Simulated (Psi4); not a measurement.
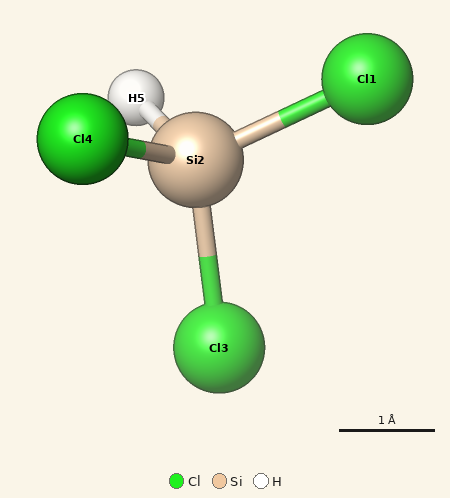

*The structure (ball-and-stick view, seen at a tilt; atoms are numbered from 1 in the order of the input).*

Bond lengths as drawn: Cl–Si 2.03 Å and H–Si 1.47 Å.

**SiHCl$_{3}$: single-point calculation**

System: SiHCl$_{3}$, multiplicity 3.
Method: wB97M-V/def2-SVPD, UKS (Psi4 1.11).

The geometry is that of the parent species in another charge or spin state. The geometry comes from this level: PBE0-D4/def2-TZVP.

## The input (cl3hsi.json)
```
{
  "schema_name": "qcschema_input",
  "schema_version": 1,
  "molecule": {
    "schema_name": "qcschema_molecule",
    "schema_version": 2,
    "symbols": ["Cl", "Si", "Cl", "Cl", "H"],
    "geometry": [3.1953946, -1.0798462, 1.68540894, -0.15363473, -0.02398062, 0.14256094, 0.03344815, 3.65416341, -0.92840355, -0.89954743, -2.21196222, -2.91809618, -2.17566058, -0.33837436, 2.01851096],
    "molecular_charge": 0,
    "molecular_multiplicity": 3,
    "fix_symmetry": "c1"
  },
  "driver": "energy",
  "model": {
    "method": "wb97m-v",
    "basis": "def2-SVPD"
  },
  "keywords": {
    "reference": "uks",
    "puream": true,
    "e_convergence": 1e-09,
    "d_convergence": 1e-08,
    "scf_type": "pk",
    "dft_radial_points": 99,
    "dft_spherical_points": 590,
    "maxiter": 100
  }
}
```

Launch command:
```bash
psi4 --qcschema cl3hsi.json -n 1 --memory 1600MB
```

## What the program printed
```
Psi4 1.11 release

   => Loading Basis Set <=

    Name: DEF2-SVPD
    Role: ORBITAL
    Keyword: BASIS

         ---------------------------------------------------------
                                   SCF
                              UKS Reference
                        1 Threads,   1525 MiB Core
         ---------------------------------------------------------

  ==> Geometry <==

    Molecular point group: c1
    Full point group: C1

    Geometry (in Bohr), charge = 0, multiplicity = 3:

       Center              X                  Y                   Z               Mass
    ------------   -----------------  -----------------  -----------------  -----------------
         CL           2.635523519747    -1.166925877563     2.204846257109    34.968852682000
         SI          -0.713505810253    -0.111060297563     0.661998257109    27.976926534650
         CL          -0.526422930253     3.567083732437    -0.408966232891    34.968852682000
         CL          -1.459418510253    -2.299041897563    -2.398658862891    34.968852682000
         H           -2.735531660253    -0.425454037563     2.537948277109     1.007825032230

  Running in c1 symmetry.

  Rotational constants: A =      0.08175  B =      0.08174  C =      0.04387 [cm^-1]
  Rotational constants: A =   2450.65873  B =   2450.52541  C =   1315.19335 [MHz]
  Nuclear repulsion =  338.990847856864434

  Charge       = 0
  Multiplicity = 3
  Electrons    = 66
  Nalpha       = 34
  Nbeta        = 32

  ==> Algorithm <==

  SCF Algorithm Type is PK.
  DIIS enabled.
  MOM disabled.
  Fractional occupation disabled.
  Guess Type is SAD.
  Energy threshold   = 1.00e-09
  Density threshold  = 1.00e-08
  Integral threshold = 1.00e-12

  ==> Primary Basis <==

  Basis Set: DEF2-SVPD
    Blend: DEF2-SVPD
    Number of shells: 47
    Number of basis functions: 113
    Number of Cartesian functions: 121
    Spherical Harmonics?: true
    Max angular momentum: 2

  ==> DFT Potential <==

   => LibXC <=

    Version 7.1.2

   => Composite Functional: WB97M-V <=

    wB97M-V Hyb-GGA Exchange-Correlation Functional

    Deriv               =              1
    GGA                 =           TRUE
    Meta                =           TRUE

    Exchange Hybrid     =           TRUE
    MP2 Hybrid          =          FALSE

   => Exchange-Correlation Functionals <=

    1.0000   wB97M-V exchange-correlation functional

   => Exact (HF) Exchange <=

    0.8500            HF,LR [omega = 0.3000]
    0.1500               HF

   => LibXC Density Thresholds  <==

    XC_HYB_MGGA_XC_WB97M_V:  1.00E-13

   => VV10 Non-Local Parameters <=

    VV10 B              =     6.0000E+00
    VV10 C              =     1.0000E-02

   => Molecular Quadrature <=

    Radial Scheme          =       TREUTLER
    Pruning Scheme         =           NONE
    Nuclear Scheme         =       TREUTLER

    Blocking Scheme        =         OCTREE
    BS radius alpha        =              1
    Pruning alpha          =              1
    Radial Points          =             99
    Spherical Points       =            590
    Total Points           =         277803
    Total Blocks           =           2151
    Max Points             =            256
    Max Functions          =            107
    Weights Tolerance      =       1.00E-15

  ==> Integral Setup <==

  Using in-core PK algorithm.
   Calculation information:
      Number of atoms:                   5
      Number of AO shells:              47
      Number of primitives:             89
      Number of atomic orbitals:       121
      Number of basis functions:       113

      Integral cutoff                 1.00e-12
      Number of threads:                 1

  Performing in-core PK
  Using 62239383 doubles for integral storage.
  We computed 579452 shell quartets total.
  Whereas there are 636756 unique shell quartets.

  Computing range-separated integrals for PK
  We computed 579452 wK shell quartets total.
  Whereas there are 636756 wK unique shell quartets.

  ==> DiskJK: Disk-Based J/K Matrices <==

    J tasked:                  Yes
    K tasked:                  Yes
    wK tasked:                 Yes
    Omega:               3.000E-01
    Memory [MiB]:             1029
    Schwarz Cutoff:          1E-12

  Cached 5.9% of DFT collocation blocks in 0.104 [GiB].

  Minimum eigenvalue in the overlap matrix is 4.7700733479E-04.
  Reciprocal condition number of the overlap matrix is 6.5150180478E-05.
    Using symmetric orthogonalization.

  ==> Pre-Iterations <==

  SCF Guess: Superposition of Atomic Densities via on-the-fly atomic UHF (no occupation information).

   -------------------------
    Irrep   Nso     Nmo
   -------------------------
     A        113     113
   -------------------------
    Total     113     113
   -------------------------

  ==> Iterations <==

                        Total Energy        Delta E     RMS |[F,P]|

   @UKS iter SAD: -1670.26969046552176   -1.67027e+03   0.00000e+00
   @UKS iter   1: -1669.91992763995995    3.49763e-01   2.32183e-03 DIIS/ADIIS
   @UKS iter   2: -1669.94182538750579   -2.18977e-02   1.70710e-03 DIIS/ADIIS
   @UKS iter   3: -1669.96284516761830   -2.10198e-02   2.26599e-04 DIIS/ADIIS
   @UKS iter   4: -1669.96353637059815   -6.91203e-04   9.27558e-05 DIIS
   @UKS iter   5: -1669.96378843665616   -2.52066e-04   4.43089e-05 DIIS
   @UKS iter   6: -1669.96391762992926   -1.29193e-04   3.10976e-05 DIIS
   @UKS iter   7: -1669.96406504073320   -1.47411e-04   2.50971e-05 DIIS
   @UKS iter   8: -1669.96419658570335   -1.31545e-04   1.55434e-05 DIIS
   @UKS iter   9: -1669.96428448092297   -8.78952e-05   5.49486e-06 DIIS
   @UKS iter  10: -1669.96428867497116   -4.19405e-06   2.14660e-06 DIIS
   @UKS iter  11: -1669.96428910045870   -4.25488e-07   1.04285e-06 DIIS
   @UKS iter  12: -1669.96428920241351   -1.01955e-07   6.38673e-07 DIIS
   @UKS iter  13: -1669.96428922122163   -1.88081e-08   3.12164e-07 DIIS
   @UKS iter  14: -1669.96428923208691   -1.08653e-08   2.14304e-07 DIIS
   @UKS iter  15: -1669.96428923685744   -4.77053e-09   1.88214e-07 DIIS
   @UKS iter  16: -1669.96428924187899   -5.02155e-09   1.83450e-07 DIIS
   @UKS iter  17: -1669.96428924300449   -1.12550e-09   1.84280e-07 DIIS
   @UKS iter  18: -1669.96428923790427    5.10022e-09   1.79551e-07 DIIS
   @UKS iter  19: -1669.96428921271536    2.51889e-08   1.52225e-07 DIIS
   @UKS iter  20: -1669.96428916640320    4.63122e-08   6.02783e-08 DIIS
   @UKS iter  21: -1669.96428916123796    5.16525e-09   2.45032e-08 DIIS
   @UKS iter  22: -1669.96428916129639   -5.84350e-11   1.42183e-08 DIIS
   @UKS iter  23: -1669.96428916134278   -4.63842e-11   7.24896e-09 DIIS
  Energy and wave function converged.

  ==> Post-Iterations <==

   Electrons on quadrature grid:
      Nalpha   =   34.0000006949 ; deviation = 6.949e-07
      Nbeta    =   32.0000006816 ; deviation = 6.816e-07
      Ntotal   =   66.0000013765 ; deviation = 1.377e-06

   @Spin Contamination Metric:   8.391014038E-03
   @S^2 Expected:                2.000000000E+00
   @S^2 Observed:                2.008391014E+00
   @S   Expected:                1.000000000E+00
   @S   Observed:                1.000000000E+00

    Orbital Energies [Eh]
    ---------------------

    Alpha Occupied:

       1A   -101.888188     2A   -101.888010     3A   -101.888004
       4A    -66.473064     5A     -9.687091     6A     -9.686914
       7A     -9.686909     8A     -7.398266     9A     -7.398079
      10A     -7.398078    11A     -7.392754    12A     -7.392568
      13A     -7.392556    14A     -7.389973    15A     -7.389811
      16A     -7.389791    17A     -5.525262    18A     -3.841021
      19A     -3.841013    20A     -3.840954    21A     -1.018930
      22A     -0.981895    23A     -0.981777    24A     -0.703686
      25A     -0.578336    26A     -0.556379    27A     -0.556304
      28A     -0.485913    29A     -0.485905    30A     -0.477149
      31A     -0.463190    32A     -0.463117    33A     -0.442586
      34A     -0.144683

    Alpha Virtual:

      35A      0.042363    36A      0.050703    37A      0.050711
      38A      0.076952    39A      0.084457    40A      0.084471
      41A      0.106924    42A      0.106932    43A      0.113756
      44A      0.118078    45A      0.118100    46A      0.131303
      47A      0.168054    48A      0.175781    49A      0.192180
      50A      0.192199    51A      0.207684    52A      0.207692
      53A      0.217174    54A      0.238047    55A      0.238049
      56A      0.312974    57A      0.323262    58A      0.329603
      59A      0.329645    60A      0.335370    61A      0.335409
      62A      0.346180    63A      0.346192    64A      0.357370
      65A      0.383380    66A      0.383387    67A      0.390349
      68A      0.424530    69A      0.424550    70A      0.434983
      71A      0.442281    72A      0.473418    73A      0.473441
      74A      0.521876    75A      0.673115    76A      0.673125
      77A      0.677269    78A      0.677305    79A      0.680553
      80A      0.758008    81A      0.758037    82A      0.806950
      83A      0.915891    84A      0.917304    85A      0.917355
      86A      0.966766    87A      1.033193    88A      1.039176
      89A      1.039253    90A      1.042065    91A      1.045626
      92A      1.047934    93A      1.047992    94A      1.052500
      95A      1.052561    96A      1.094902    97A      1.121898
      98A      1.121900    99A      1.168872   100A      1.201777
     101A      1.226661   102A      1.226738   103A      1.268091
     104A      1.268143   105A      1.321852   106A      1.364825
     107A      1.364841   108A      1.567997   109A      1.568053
     110A      1.616521   111A      1.748015   112A      1.748026
     113A      2.158454

    Beta Occupied:

       1A   -101.885353     2A   -101.885190     3A   -101.885184
       4A    -66.468707     5A     -9.684307     6A     -9.684149
       7A     -9.684136     8A     -7.391725     9A     -7.391572
      10A     -7.391571    11A     -7.388387    12A     -7.388225
      13A     -7.388216    14A     -7.387927    15A     -7.387774
      16A     -7.387758    17A     -5.518722    18A     -3.836418
      19A     -3.836409    20A     -3.834897    21A     -1.002130
      22A     -0.965618    23A     -0.965558    24A     -0.659104
      25A     -0.534349    26A     -0.534307    27A     -0.533435
      28A     -0.467415    29A     -0.467355    30A     -0.436239
      31A     -0.436195    32A     -0.435375

    Beta Virtual:

      33A     -0.243817    34A      0.040865    35A      0.054912
      36A      0.057807    37A      0.057821    38A      0.085618
      39A      0.085621    40A      0.085632    41A      0.104734
      42A      0.104745    43A      0.118302    44A      0.118324
      45A      0.126692    46A      0.141047    47A      0.166009
      48A      0.190528    49A      0.195016    50A      0.195036
      51A      0.210982    52A      0.210985    53A      0.232731
      54A      0.246577    55A      0.246582    56A      0.323191
      57A      0.325930    58A      0.332251    59A      0.332280
      60A      0.342932    61A      0.342954    62A      0.347350
      63A      0.347370    64A      0.363752    65A      0.384255
      66A      0.384265    67A      0.398924    68A      0.428856
      69A      0.428868    70A      0.438918    71A      0.444814
      72A      0.478198    73A      0.478224    74A      0.532532
      75A      0.678929    76A      0.678935    77A      0.682365
      78A      0.682388    79A      0.695135    80A      0.767900
      81A      0.767936    82A      0.821995    83A      0.926356
      84A      0.926380    85A      0.962024    86A      1.006398
      87A      1.039954    88A      1.050686    89A      1.050728
      90A      1.054167    91A      1.054351    92A      1.057094
      93A      1.057153    94A      1.061145    95A      1.061207
      96A      1.109215    97A      1.131859    98A      1.131860
      99A      1.206689   100A      1.219075   101A      1.238639
     102A      1.238678   103A      1.276188   104A      1.276213
     105A      1.337226   106A      1.373516   107A      1.373549
     108A      1.589181   109A      1.589212   110A      1.630571
     111A      1.843149   112A      1.843158   113A      2.262057

    Final Occupation by Irrep:
              A
    DOCC [    32 ]
    SOCC [     2 ]
    NA   [    34 ]
    NB   [    32 ]

  @UKS Final Energy: -1669.96428916134278

   => Energetics <=

    Nuclear Repulsion Energy =            338.9908478568644341
    One-Electron Energy =               -2981.5006503743547910
    Two-Electron Energy =                1054.0379441562829470
    DFT Exchange-Correlation Energy =     -81.7632201119113944
    Empirical Dispersion Energy =           0.0000000000000000
    VV10 Nonlocal Energy =                  0.2707893117759042
    Total Energy =                      -1669.9642891613427764

  UHF NO Occupations:
  HONO-2 :   32  A 1.9978785
  HONO-1 :   33  A 1.0000000
  HONO-0 :   34  A 1.0000000
  LUNO+0 :   35  A 0.0021215
  LUNO+1 :   36  A 0.0008104
  LUNO+2 :   37  A 0.0008037
  LUNO+3 :   38  A 0.0001364

Computation Completed

Properties will be evaluated at   0.000000,   0.000000,   0.000000 [a0]

Properties computed using the SCF density matrix

 Multipole Moments:

 ------------------------------------------------------------------------------------
     Multipole            Electronic (a.u.)      Nuclear  (a.u.)        Total (a.u.)
 ------------------------------------------------------------------------------------

 L = 1.  Multiply by 2.5417464519 to convert [e a0] to [Debye]
 Dipole X            :          1.4981925           -1.6800177           -0.1818252
 Dipole Y            :          0.2344538           -0.2613269           -0.0268731
 Dipole Z            :         -1.3903257            1.5586836            0.1683580
 Magnitude           :                                                    0.2492528

 ------------------------------------------------------------------------------------

	total time  =        101 seconds =       1.68 minutes

    Psi4 run time: 0:01:40.67
```

## Summary

```csv
quantity,value
outcome,converged
total energy,−1669.964289 hartree
basis functions,113
⟨S²⟩,2.008
dipole moment,0.63 D
hardware,"1 thread of AMD EPYC (Zen 5), 64 GiB of memory available, shared host"
wall time,1.7 min
peak memory,0.81 GiB
```
